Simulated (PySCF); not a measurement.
## Run report: CH12NOPSi2, core-level calculation

The run: core-level calculation of CH12NOPSi2. Method and program: delta-SCF UKS SCAN, pcX-2 on the ionised atom, pcseg-1 elsewhere, spin-free X2C (PySCF 2.14.0).

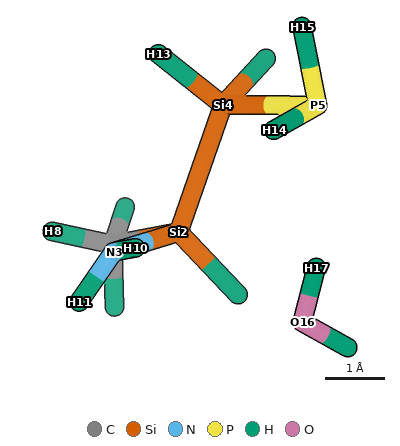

**Figure 1.** The structure as given in the input (stick view, seen at a tilt; atoms are numbered from 1 in the order of the input).

Summary:

```json
{"quantity": "outcome", "value": "converged"}
{"quantity": "hardware", "value": "1 CPU thread, shared host"}
{"quantity": "wall time", "value": "52 s"}
{"quantity": "peak memory", "value": "0.5 GiB"}
```

Input file:
```
{"job": {"kind": "xps", "holes": 2}, "charge": 0, "multiplicity": 1, "parts": [{"atoms": "0-14", "charge": 0, "multiplicity": 1}, {"atoms": "15-17", "charge": 0, "multiplicity": 1}]}
C      1.024072     0.733405    -0.435242
Si    -0.038267    -0.742400     0.305906
N      0.790440    -1.091127     1.765253
Si     0.012800    -2.801413    -0.814641
P     -1.580193    -4.215230    -0.109588
H      1.113468     0.822144    -1.533472
H      0.636955     1.727073    -0.083943
H      2.045908     0.669965    -0.115991
H     -1.355856    -0.172676     0.603788
H      0.413592    -1.860684     2.327137
H      1.025098    -0.369997     2.465782
H     -0.318860    -2.859681    -2.255467
H      1.311130    -3.545715    -0.602226
H     -1.105525    -4.460493     1.157574
H     -0.866828    -5.292803    -0.627611
O     -2.707760    -1.926868     2.619437
H     -2.598188    -2.697589     2.055346
H     -3.560573    -1.575330     2.407535
```

The first line tells a small driver script what to run in PySCF; the rest is the geometry in Å.

Launched with:
```bash
OMP_NUM_THREADS=1 python <driver script> task.json out
```

Log:
```
ground state, core basis on atom 4 (P), 198 functions
  cycle   1  E = -1097.41739874  |g| = 8.66e-01
  cycle   2  E = -1097.16828309  |g| = 1.36e+00
  cycle   3  E = -1097.57470061  |g| = 9.89e-02
  cycle   4  E = -1097.57676029  |g| = 5.30e-02
  cycle   5  E = -1097.57748601  |g| = 1.17e-02
  cycle   6  E = -1097.57751682  |g| = 4.95e-03
  cycle   7  E = -1097.57752183  |g| = 1.31e-03
  cycle   8  E = -1097.57752279  |g| = 5.07e-04
  cycle   9  E = -1097.57752117  |g| = 1.16e-04
  E(ground) = -1097.64273734 Eh
hole in P 2p of atom 4
  cycle   1  E = -1092.16136603  |g| = 1.38e+00
  cycle   2  E = -1089.71732842  |g| = 1.99e+00
  cycle   3  E = -1092.06769001  |g| = 8.93e-01
  cycle   4  E = -1092.53741219  |g| = 1.58e-01
  cycle   5  E = -1092.55084237  |g| = 1.15e-01
  cycle   6  E = -1092.55748848  |g| = 3.82e-02
  cycle   7  E = -1092.55821808  |g| = 1.31e-02
  cycle   8  E = -1092.55831146  |g| = 3.58e-03
  cycle   9  E = -1092.55832067  |g| = 1.36e-03
  cycle  10  E = -1092.55832043  |g| = 4.60e-04
  E(ion) = -1092.63333498 Eh   <S^2> = 0.7533   hole on atom = 1.002   binding energy = 136.313 eV
  2p3/2 = 136.083 eV   2p1/2 = 136.974 eV
ground state, core basis on atom 15 (O), 187 functions
  cycle   1  E = -1097.49355262  |g| = 9.89e-02
  cycle   2  E = -1097.49325693  |g| = 4.63e-02
  cycle   3  E = -1097.49361629  |g| = 3.41e-02
  cycle   4  E = -1097.49406364  |g| = 3.63e-03
  cycle   5  E = -1097.49406961  |g| = 7.83e-04
  cycle   6  E = -1097.49406594  |g| = 1.93e-04
  E(ground) = -1097.58683461 Eh
hole in O 1s of atom 15
  cycle   1  E = -1076.89118638  |g| = 2.20e+00
  cycle   2  E = -1073.20585350  |g| = 2.81e+00
  cycle   3  E = -1077.25012504  |g| = 9.22e-01
  cycle   4  E = -1077.54874931  |g| = 5.11e-01
  cycle   5  E = -1077.65771996  |g| = 1.71e-01
  cycle   6  E = -1077.67066231  |g| = 4.86e-02
  cycle   7  E = -1077.67225644  |g| = 1.32e-02
  cycle   8  E = -1077.67238372  |g| = 4.87e-03
  cycle   9  E = -1077.67239728  |g| = 1.30e-03
  cycle  10  E = -1077.67240069  |g| = 5.14e-04
  cycle  11  E = -1077.67239994  |g| = 1.69e-04
  E(ion) = -1077.76638306 Eh   <S^2> = 0.7613   hole on atom = 1.000   binding energy = 539.342 eV
```

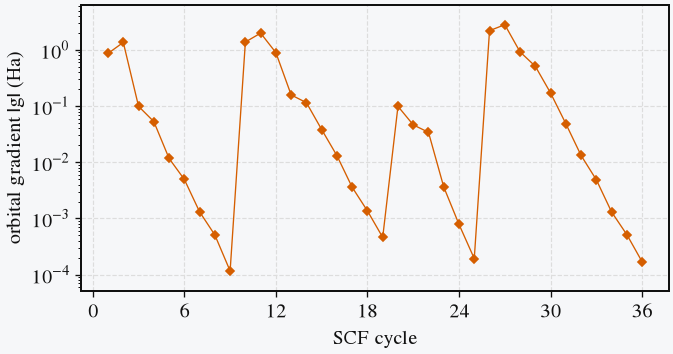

**Figure 2.** Convergence of the self-consistent field: orbital gradient |g| against the SCF cycle. All cycles printed in the log are drawn one after another.

Hardware used: one thread of Arm Neoverse N1. The machine was shared with other jobs.
